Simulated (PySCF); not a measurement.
Geometry relaxation of CH₇ClNOSi₂ (part 1 of 2)

The run: geometry relaxation of CH₇ClNOSi₂, multiplicity 2, SMILES [NH][Si](O)(Cl)C[SiH3]. Method and program: PBE0-D3(BJ)/def2-SVP geometry optimisation, gas phase (PySCF 2.14.0).

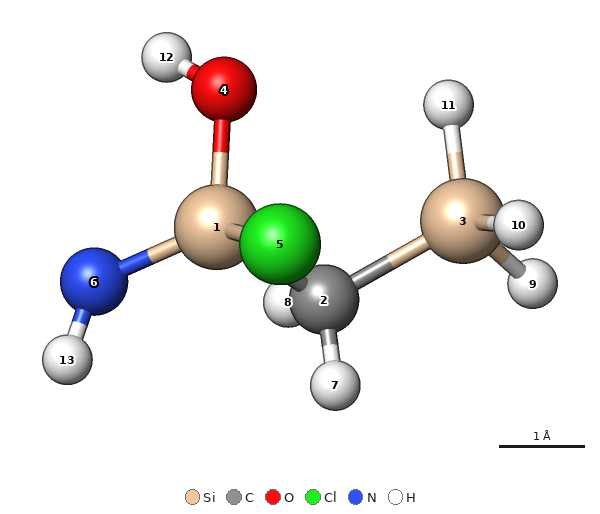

*The input geometry (ball-and-stick view, seen at a tilt; atoms are numbered from 1 in the order of the input).*

## The input
```
{"job": {"xc": "PBE0", "basis": "def2-SVP", "d3": "d3bj", "grid": 2, "kind": "geom", "shake": 0.01}, "charge": 0, "multiplicity": 2}
Si    -1.165609     0.239399     0.412194
C      0.267247    -0.775254    -0.388925
Si     1.951584    -0.009649    -0.004350
O     -0.844509     1.839765     0.145417
Cl    -0.933704     0.028532     2.392806
N     -2.492928    -0.280479    -0.465723
H      0.202919    -1.788214    -0.009334
H      0.109067    -0.801786    -1.461646
H      2.910732    -0.858287    -0.714000
H      2.242512    -0.075452     1.446977
H      2.038418     1.358948    -0.489164
H     -1.318547     2.266805    -0.568839
H     -2.956972    -1.161699    -0.288009
```

The first line tells a small driver script what to run in PySCF; the rest is the geometry in Å.

Machine: 1 CPU thread, shared host.

Launched with:
```bash
OMP_NUM_THREADS=1 python <driver script> task.json out
```

## The program's output
```
step   0  E = -1210.49684551  max force = 0.048546
step   1  E = -1210.50748645  max force = 0.007744
step   2  E = -1210.50810082  max force = 0.004031
step   3  E = -1210.50863234  max force = 0.001904
step   4  E = -1210.50871704  max force = 0.001549
step   5  E = -1210.50891499  max force = 0.001779
step   6  E = -1210.50909378  max force = 0.002208
step   7  E = -1210.50946137  max force = 0.003605
step   8  E = -1210.50974386  max force = 0.004462
step   9  E = -1210.51000327  max force = 0.003081
step  10  E = -1210.51012534  max force = 0.001052
step  11  E = -1210.51018575  max force = 0.001080
step  12  E = -1210.51030603  max force = 0.003575
step  13  E = -1210.51039296  max force = 0.004178
step  14  E = -1210.51047382  max force = 0.002801
step  15  E = -1210.51052926  max force = 0.001300
step  16  E = -1210.51057195  max force = 0.001342
step  17  E = -1210.51059599  max force = 0.001272
step  18  E = -1210.51061113  max force = 0.000770
step  19  E = -1210.51062473  max force = 0.000429
optimisation converged
```

## Trajectory as extended XYZ (Å, eV, eV/Å), 20 frames, from step=0 to step=19
```
13
Properties=species:S:1:pos:R:3:forces:R:3 step=0 energy=-32939.29694
Si   -1.1656    0.2394    0.4122    2.4963   0.2230  -1.1445
C     0.2672   -0.7752   -0.3889   -0.8235   1.0638   0.8806
Si    1.9516   -0.0097   -0.0043   -0.5161  -0.6707   0.1415
O    -0.8445    1.8398    0.1454   -0.2528   0.0972   0.1953
Cl   -0.9337    0.0285    2.3928   -0.2410  -0.2533   1.2835
N    -2.4929   -0.2805   -0.4657   -1.1256   0.0537  -0.6408
H     0.2029   -1.7882   -0.0093    0.1307  -0.6491   0.1948
H     0.1091   -0.8018   -1.4616   -0.0089  -0.0127  -0.6269
H     2.9107   -0.8583   -0.7140    0.5994  -0.2449  -0.2680
H     2.2425   -0.0755    1.4470    0.0222   0.0609   0.2005
H     2.0384    1.3590   -0.4892    0.0649   0.6597  -0.2190
H    -1.3186    2.2668   -0.5688   -0.1089   0.0638  -0.1709
H    -2.9570   -1.1617   -0.2880   -0.2368  -0.3914   0.1739
13
Properties=species:S:1:pos:R:3:forces:R:3 step=1 energy=-32939.58649
Si   -1.1029    0.2556    0.3524    0.2921   0.0885   0.3359
C     0.2789   -0.7520   -0.3746    0.2189   0.0300  -0.0167
Si    2.0108   -0.0712   -0.0149   -0.0378  -0.0691   0.0110
O    -0.9223    1.8828    0.1293    0.0536  -0.0199  -0.0303
Cl   -1.0822   -0.0081    2.4155   -0.0621  -0.0367  -0.2207
N    -2.5477   -0.2291   -0.4572   -0.3982  -0.0511  -0.2811
H     0.2275   -1.7884    0.0035   -0.0444   0.0600  -0.0056
H     0.1527   -0.7905   -1.4718   -0.0220   0.0062   0.0397
H     3.0414   -0.9044   -0.7048   -0.0082  -0.0481  -0.0265
H     2.2835   -0.1108    1.4517   -0.0180   0.0409   0.0053
H     2.1254    1.3252   -0.5177    0.0087   0.0638   0.0033
H    -1.4368    2.2798   -0.5810   -0.0183  -0.0720   0.0417
H    -3.0201   -1.1056   -0.2200    0.0357   0.0074   0.1441
13
Properties=species:S:1:pos:R:3:forces:R:3 step=2 energy=-32939.60321
Si   -1.1019    0.2514    0.3426    0.1924  -0.0304   0.1800
C     0.2905   -0.7461   -0.3815    0.0806   0.0758   0.0147
Si    2.0187   -0.0689   -0.0129   -0.0055  -0.0279  -0.0124
O    -0.9188    1.8769    0.1251    0.0598   0.0247  -0.0314
Cl   -1.0997   -0.0301    2.3969   -0.0487  -0.0427  -0.0933
N    -2.5645   -0.2262   -0.4606   -0.2073   0.0112  -0.1918
H     0.2312   -1.7805   -0.0040   -0.0157  -0.0034  -0.0018
H     0.1665   -0.7832   -1.4779   -0.0183  -0.0003   0.0028
H     3.0438   -0.9169   -0.6972   -0.0112  -0.0102   0.0027
H     2.2791   -0.0989    1.4562   -0.0069   0.0257   0.0027
H     2.1442    1.3293   -0.5176    0.0056   0.0019   0.0071
H    -1.4444    2.2663   -0.5800   -0.0442  -0.0078   0.0042
H    -3.0365   -1.0898   -0.1786    0.0193  -0.0166   0.1166
13
Properties=species:S:1:pos:R:3:forces:R:3 step=3 energy=-32939.61768
Si   -1.0974    0.2419    0.3212   -0.0055  -0.0279  -0.0684
C     0.3097   -0.7359   -0.3960   -0.0664   0.0339   0.0250
Si    2.0330   -0.0664   -0.0090    0.0190   0.0133  -0.0095
O    -0.9134    1.8689    0.1114    0.0375   0.0217  -0.0557
Cl   -1.1377   -0.0834    2.3598   -0.0149  -0.0304   0.0979
N    -2.5903   -0.2200   -0.4703    0.0455   0.0176  -0.0317
H     0.2390   -1.7703   -0.0214    0.0260  -0.0317  -0.0119
H     0.1901   -0.7710   -1.4926   -0.0030   0.0019  -0.0138
H     3.0530   -0.9385   -0.6705    0.0055   0.0115   0.0214
H     2.2684   -0.0706    1.4647   -0.0001  -0.0026   0.0017
H     2.1810    1.3273   -0.5232    0.0006  -0.0249  -0.0102
H    -1.4708    2.2527   -0.5728   -0.0348   0.0269   0.0271
H    -3.0566   -1.0514   -0.0909   -0.0093  -0.0094   0.0281
13
Properties=species:S:1:pos:R:3:forces:R:3 step=4 energy=-32939.61998
Si   -1.0958    0.2397    0.3155   -0.0354   0.0006  -0.0726
C     0.3128   -0.7356   -0.3999   -0.0472   0.0065   0.0182
Si    2.0359   -0.0664   -0.0088    0.0097   0.0166  -0.0015
O    -0.9105    1.8678    0.1066    0.0382  -0.0125  -0.0490
Cl   -1.1467   -0.0974    2.3536   -0.0069  -0.0172   0.0796
N    -2.5920   -0.2190   -0.4761    0.0635   0.0028   0.0041
H     0.2436   -1.7711   -0.0267    0.0207  -0.0151  -0.0114
H     0.1950   -0.7708   -1.4969   -0.0027   0.0085  -0.0063
H     3.0598   -0.9442   -0.6556    0.0043   0.0040   0.0154
H     2.2623   -0.0588    1.4664   -0.0015  -0.0027   0.0008
H     2.1891    1.3222   -0.5335    0.0014  -0.0154  -0.0121
H    -1.4855    2.2567   -0.5600   -0.0322   0.0216   0.0333
H    -3.0600   -1.0398   -0.0741   -0.0119   0.0022   0.0016
13
Properties=species:S:1:pos:R:3:forces:R:3 step=5 energy=-32939.62537
Si   -1.0903    0.2316    0.2994   -0.0915   0.0429  -0.0138
C     0.3207   -0.7382   -0.4098    0.0387  -0.0542  -0.0083
Si    2.0418   -0.0646   -0.0095   -0.0143   0.0172   0.0136
O    -0.8961    1.8607    0.0922    0.0409  -0.0727  -0.0385
Cl   -1.1676   -0.1341    2.3393    0.0068   0.0172  -0.0136
N    -2.5901   -0.2178   -0.4972    0.0655  -0.0228   0.0782
H     0.2595   -1.7764   -0.0398   -0.0035   0.0246  -0.0036
H     0.2079   -0.7744   -1.5078   -0.0041   0.0232   0.0116
H     3.0789   -0.9626   -0.6031   -0.0014  -0.0169  -0.0025
H     2.2390   -0.0126    1.4693   -0.0043   0.0057  -0.0014
H     2.2100    1.3035   -0.5778    0.0041   0.0091  -0.0101
H    -1.5330    2.2736   -0.4998   -0.0231   0.0059   0.0445
H    -3.0724   -1.0055   -0.0451   -0.0140   0.0208  -0.0560
13
Properties=species:S:1:pos:R:3:forces:R:3 step=6 energy=-32939.63023
Si   -1.0856    0.2207    0.2840   -0.1077   0.0375   0.0504
C     0.3290   -0.7444   -0.4180    0.0935  -0.0704  -0.0245
Si    2.0458   -0.0595   -0.0118   -0.0280   0.0106   0.0179
O    -0.8766    1.8481    0.0771    0.0405  -0.0875  -0.0396
Cl   -1.1863   -0.1668    2.3258    0.0106   0.0383  -0.0863
N    -2.5855   -0.2177   -0.5202    0.0436  -0.0258   0.1135
H     0.2763   -1.7831   -0.0474   -0.0222   0.0426   0.0041
H     0.2202   -0.7824   -1.5164   -0.0054   0.0260   0.0199
H     3.0938   -0.9819   -0.5446   -0.0055  -0.0267  -0.0120
H     2.2130    0.0490    1.4677   -0.0042   0.0142  -0.0029
H     2.2296    1.2820   -0.6342    0.0050   0.0222  -0.0055
H    -1.5751    2.2923   -0.4143   -0.0117  -0.0011   0.0483
H    -3.0907   -0.9730   -0.0373   -0.0085   0.0202  -0.0834
13
Properties=species:S:1:pos:R:3:forces:R:3 step=7 energy=-32939.64023
Si   -1.0810    0.1894    0.2487   -0.1144  -0.0064   0.1531
C     0.3458   -0.7632   -0.4333    0.1471  -0.0610  -0.0561
Si    2.0471   -0.0388   -0.0219   -0.0454  -0.0028   0.0252
O    -0.8293    1.8091    0.0362    0.0301  -0.0822  -0.0132
Cl   -1.2332   -0.2344    2.2923    0.0142   0.0825  -0.1854
N    -2.5781   -0.2248   -0.5729   -0.0003  -0.0295   0.1226
H     0.3125   -1.7986   -0.0523   -0.0470   0.0514   0.0100
H     0.2443   -0.8108   -1.5320   -0.0042   0.0091   0.0237
H     3.1147   -1.0127   -0.4022   -0.0086  -0.0318  -0.0202
H     2.1458    0.2194    1.4452    0.0016   0.0242  -0.0073
H     2.2675    1.2262   -0.7766    0.0033   0.0362   0.0020
H    -1.6091    2.3333   -0.1720    0.0171   0.0081   0.0403
H    -3.1389   -0.9106   -0.0488    0.0064   0.0022  -0.0946
13
Properties=species:S:1:pos:R:3:forces:R:3 step=8 energy=-32939.64792
Si   -1.0884    0.1518    0.2170   -0.0766  -0.0498   0.2051
C     0.3540   -0.7859   -0.4453    0.1247  -0.0556  -0.0720
Si    2.0324   -0.0048   -0.0384   -0.0587  -0.0113   0.0302
O    -0.7824    1.7599   -0.0019   -0.0149  -0.0282   0.0679
Cl   -1.2886   -0.2853    2.2607    0.0287   0.1263  -0.2295
N    -2.5767   -0.2483   -0.6223   -0.0155  -0.0262   0.0538
H     0.3412   -1.8135   -0.0457   -0.0448   0.0264  -0.0005
H     0.2574   -0.8505   -1.5431   -0.0002  -0.0217   0.0175
H     3.1162   -1.0102   -0.2585   -0.0044  -0.0234  -0.0197
H     2.0660    0.4143    1.3939    0.0112   0.0217  -0.0084
H     2.2856    1.1674   -0.9217    0.0002   0.0380   0.0065
H    -1.5200    2.3686    0.1045    0.0314   0.0138   0.0089
H    -3.1886   -0.8800   -0.0887    0.0189  -0.0099  -0.0601
13
Properties=species:S:1:pos:R:3:forces:R:3 step=9 energy=-32939.65498
Si   -1.0915    0.1510    0.2225    0.0068  -0.0242   0.1585
C     0.3500   -0.7942   -0.4415    0.0449   0.0034  -0.0258
Si    2.0235   -0.0016   -0.0412   -0.0202  -0.0163   0.0039
O    -0.7703    1.7563    0.0092   -0.0138  -0.0107   0.0064
Cl   -1.2885   -0.2537    2.2665    0.0026   0.0571  -0.1473
N    -2.5687   -0.2533   -0.6257   -0.0466   0.0154  -0.0145
H     0.3339   -1.8188   -0.0362   -0.0226   0.0069   0.0087
H     0.2514   -0.8645   -1.5383   -0.0022  -0.0184   0.0096
H     3.1085   -1.0062   -0.2641   -0.0003  -0.0073  -0.0114
H     2.0653    0.4273    1.3878    0.0020   0.0101  -0.0032
H     2.2683    1.1694   -0.9299   -0.0027   0.0185   0.0096
H    -1.4895    2.3830    0.1341    0.0232  -0.0080   0.0134
H    -3.1843   -0.9113   -0.1327    0.0290  -0.0266  -0.0080
13
Properties=species:S:1:pos:R:3:forces:R:3 step=10 energy=-32939.65830
Si   -1.0953    0.1485    0.2227    0.0451   0.0011   0.0541
C     0.3460   -0.8021   -0.4372   -0.0135   0.0175   0.0066
Si    2.0134    0.0044   -0.0459    0.0122  -0.0109  -0.0146
O    -0.7548    1.7494    0.0136    0.0018   0.0149  -0.0382
Cl   -1.3053   -0.2295    2.2618   -0.0185  -0.0038  -0.0147
N    -2.5626   -0.2589   -0.6373   -0.0505   0.0475  -0.0450
H     0.3266   -1.8224   -0.0222    0.0037  -0.0073   0.0108
H     0.2450   -0.8827   -1.5326   -0.0006  -0.0176  -0.0039
H     3.1007   -1.0014   -0.2569    0.0022   0.0098  -0.0023
H     2.0558    0.4586    1.3750   -0.0006  -0.0060   0.0047
H     2.2533    1.1661   -0.9493   -0.0040  -0.0009   0.0083
H    -1.4432    2.3961    0.1925   -0.0020  -0.0035   0.0150
H    -3.1715   -0.9427   -0.1738    0.0247  -0.0407   0.0192
```

The PBE0-D3(BJ)/def2-SVP geometry optimisation behind this (13 atoms in its input) needed 6.3 min of wall time on one thread of Arm Neoverse V2, with a peak memory of 0.67 GiB. The machine was shared, so the time is rough.
